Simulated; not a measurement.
AlSn$_{3}$

Input

```
crystal:
  lattice:
    - [3.3193933038, 0.0, 0.0]
    - [0.0, 3.3193933038, 0.0]
    - [0.0, 0.0, 27.4247887224]
  atoms:
    - { symbol: Al, position: [0.0, 0.0, 0.0] }
    - { symbol: Al, position: [0.5, 0.5, 0.9421505078] }
    - { symbol: Al, position: [0.5, 0.5, 0.0578494922] }
    - { symbol: Sn, position: [0.0, 0.0, 0.3168965203] }
    - { symbol: Sn, position: [0.5, 0.5, 0.4079640627] }
    - { symbol: Sn, position: [0.0, 0.0, 0.6831034797] }
    - { symbol: Sn, position: [0.5, 0.5, 0.5920359373] }
    - { symbol: Sn, position: [0.0, 0.0, 0.1325757912] }
    - { symbol: Sn, position: [0.0, 0.0, 0.8674242088] }
    - { symbol: Sn, position: [0.5, 0.5, 0.7743419435] }
    - { symbol: Sn, position: [0.5, 0.5, 0.2256580565] }
    - { symbol: Sn, position: [0.0, 0.0, 0.5] }
basis:
  ecutwfc: 500
kpoints:
  mp_grid: { grid: [10, 10, 2] }
  band_path:
    path:
      - [[0.0, 0.0, 0.0], [0.0, 0.5, 0.0], [0.5, 0.5, 0.0], [0.0, 0.0, 0.0], [0.0, 0.0, 0.5], [0.0, 0.5, 0.5], [0.5, 0.5, 0.5], [0.0, 0.0, 0.5]]
      - [[0.0, 0.5, 0.0], [0.0, 0.5, 0.5]]
      - [[0.5, 0.5, 0.0], [0.5, 0.5, 0.5]]
    npoints: 10
hamiltonian:
  xc: r2scan
scf:
  occupations: { method: gaussian, width: 0.1 }
  n_extra_bands: 30
output:
  forces: true
  stress: true
  eigenvalues: true
  populations: true
  dos: { projected: true, de: 0.02, nscf_kmesh: { grid: [12, 12, 3] } }
  bader: false
  write_density: true
  write_potential: true
  elf: true
  volumetric_format: npy
```

Run with:

```sh
dft run input.yaml --threads 1 --pin off --max-ram 2560MiB --backend cpu --events-out ev --progress --plain --runs-dir out
```

Below, planes, directions and counts refer to the conventional cell (a = 3.32 Å, b = 3.32 Å, c = 27.42 Å, α = 90.00°, β = 90.00°, γ = 90.00°).

Space group P4/mmm; a generated structure, not necessarily the stable one; computed without spin polarisation.

Computed with DFT r2SCAN, scalar-relativistic, plane waves, PAW.

The density is the valence pseudo-density of a PAW calculation; it isn't the true density close to the nuclei.

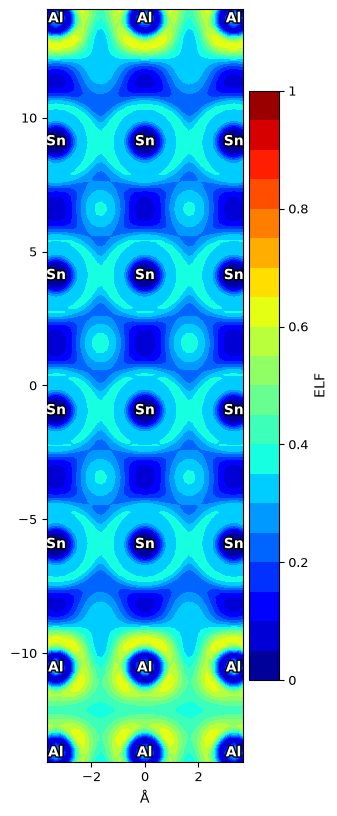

Figure 1. ELF on the (100) plane of the conventional cell.

Q: Read the bonding off the picture.

A:
- The section cuts through Al and Sn sites.
- Sn–Sn (3.32 Å): the ELF is about 0.35 at the midpoint.

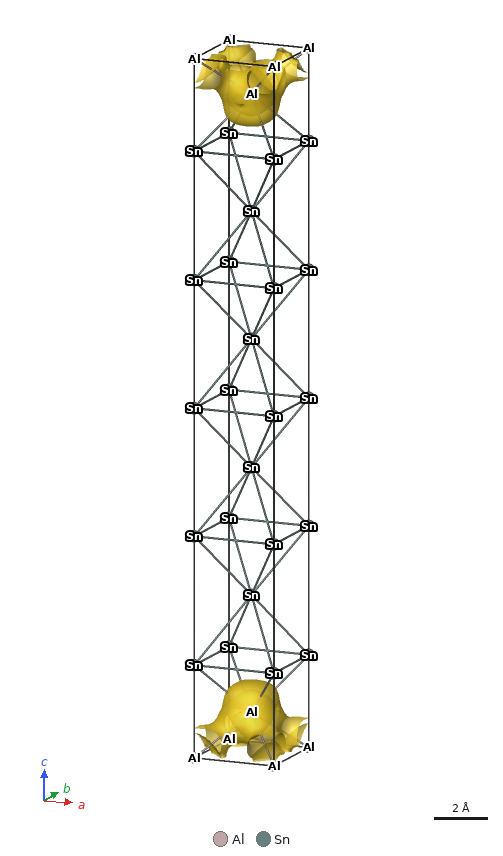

Figure 2. Isosurface of the ELF at 0.55 (yellow), seen slightly off an axis. Only the valence region is drawn (cores and ρ < 0.01 e/Å³ removed). Sticks mark near contacts.

Q: Describe the localisation domains.

A: The surface consists of sheets that run through the cell in two directions, counted in one cell of 12 atoms. Any copies at cell faces, edges or corners count once. Profiles from the grid: Al–Al (2.83 Å): the ELF peaks at about 0.70 between the atoms. Al–Sn (3.12 Å): the ELF is about 0.45 at the midpoint.

Q: Metal or insulator at this level of theory?

A: It is gapless in this calculation (a metal or semimetal).

A run of the r2SCAN single point behind this (12 atoms in its input) took 2.3 min on one thread of AMD EPYC 9R45 (Zen 5), with a peak memory of 2 GiB. The host was shared, so the time is rough. The program was a development build.
